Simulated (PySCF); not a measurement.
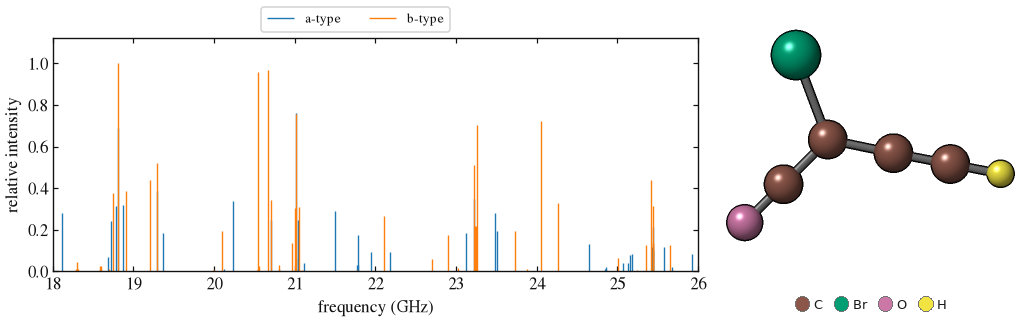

C₄HBrO, SMILES C#CC(Br)=C=O. Simulated rotational absorption lines between 18 and 26 GHz at 1.5 K: rigid rotor with the equilibrium constants and dipole of one optimised conformer (PBE0-D3(BJ)/def2-SVP, PySCF 2.14.0), commonest isotopes; no centrifugal distortion, hyperfine structure, internal rotation or nuclear-spin weights; lines within 1 MHz of each other are summed. Lines of different type are drawn apart.

### What are the rotational constants, and what kind of rotor is it?

Rotational constants A, B, C = 2.723, 1.862, 1.106 GHz; Ray's κ = −0.06, an asymmetric top midway between the limits.

### Which dipole components drive the lines?

|μa|, |μb|, |μc| = 0.49, 0.61, 0.01 D; b-type lines carry 60 % of the intensity in this range.

Caveats: coarse grid, loose stop and no frequency check, small forces are noise and the end may be a saddle.

Run time: the PBE0-D3(BJ)/def2-SVP geometry optimisation behind this (7 atoms in its input) took 33 s of wall time on one thread of Arm Neoverse V1, with a peak memory of 0.43 GiB. The host was shared with other jobs, which can slow a run.
